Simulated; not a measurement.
# 2H-MoSSe bilayer: how its atoms lie

2H-MoSSe bilayer; a = 3.215 Å in the plane. Cell and atoms were relaxed with PBE with D3(BJ) dispersion.

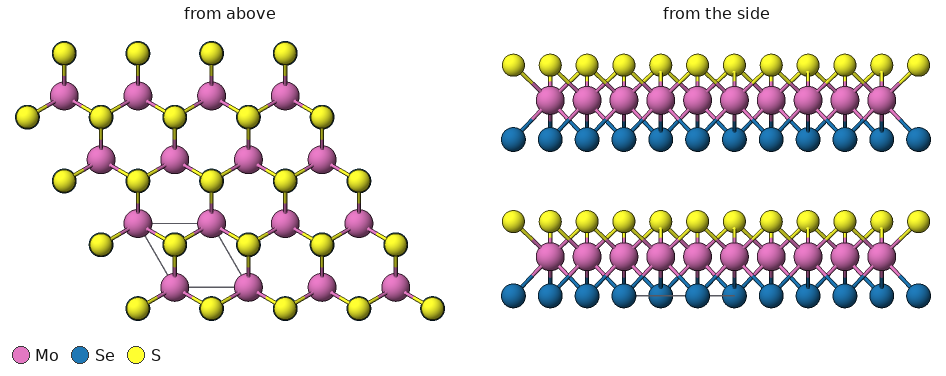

Two layers lie on one another. The gap between them, from the highest nuclei of one to the lowest of the next, measures 3.58 Å, and no bonds cross it. Atoms on its two sides lie straight above one another. Each Mo has three Se and three S neighbours, 2.41–2.52 Å away, at the corners of a trigonal prism. Seen from above, the lower neighbours of Mo hide right under the upper ones, as in any trigonal prism that stands upright.

Measured cost: 89 s on 4 threads of Arm Neoverse V1, shared host (cell relaxation, PBE-D3(BJ), MoSeS, 6 atoms, k-mesh 12×12×1, cutoff 420 eV).
